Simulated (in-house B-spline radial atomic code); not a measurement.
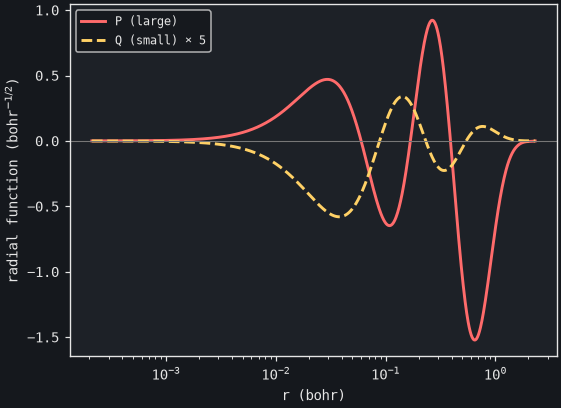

Am²⁸⁺ (Z = 95, 67 electrons) in the configuration [Kr] 4d10 4f14 5s2 5p5 (open shells shared over both j by 2j + 1). Method: Dirac-Hartree-Fock, average of configuration, Fermi nucleus, basis-set limit; computed with an in-house B-spline radial code.

```
Z = 95
electrons = 67.0
configuration = [Kr] 4d10 4f14 5s2 5p5
hamiltonian = dirac
method = hf
spin_polarised = False
nucleus = fermi
rms_radius = 5.9048
mass_number = 243
atomic_mass = 243.061379889
speed_of_light = 137.035999084
```

The plot shows the large and small radial components of the 5p3/2 spinor.

Q: What does the plot show?

Answer: The spinor has κ = −2: the large component has l = 1 and 3 radial nodes (r = 0.0599, 0.168 and 0.391 bohr), the small one has l = 2. The small component carries 0.13 % of the norm; ⟨r⟩ = 0.660 bohr and the eigenvalue is −891.1 eV.

Time and hardware: a run of the calculation behind this took 1.7 s (wall time) on one thread (processor not recorded).
